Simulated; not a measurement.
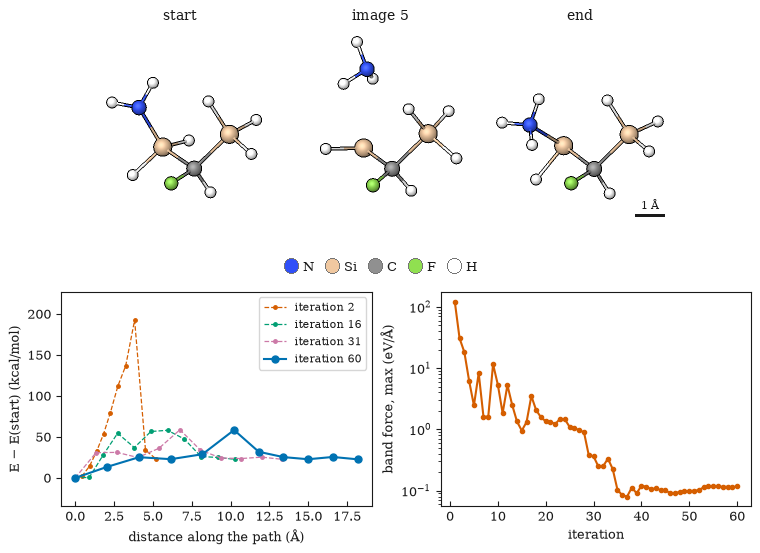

NEB run on CH$_{8}$FNSi$_{2}$. Images are numbered from 0 (start) to 10 (end). The plot follows the band through its iterations. The picture is a ball-and-stick view, seen at a tilt.

Method: RKS PBE-D4/def2-SVP. Run with 9 movable images; climbing image; force threshold 0.05 eV/Å; iteration limit 60; starting path through a guess of the saddle point.

Judge this run.

The result isn't final. The band hadn't converged when the run stopped after 60 iterations. The largest component of the band force went from 120 to 0.12 eV/Å. The barrier read from it is provisional, though the highest image hardly moved in the last two iterations. The first iteration put the highest image at 580.9 kcal/mol. The highest point, image 5, lies 58.4 kcal/mol above the start and 35.7 kcal/mol above the end; the end is at +22.7 kcal/mol relative to the start. The profile has 3 maxima (images 2, 5, 9) with a dip at image 3, 8 (+22.9 kcal/mol, +22.8 kcal/mol), which on an unconverged band is provisional.

The run took 17 min on 2 threads of Arm Neoverse V2, on a shared host, peak memory 0.16 GiB.
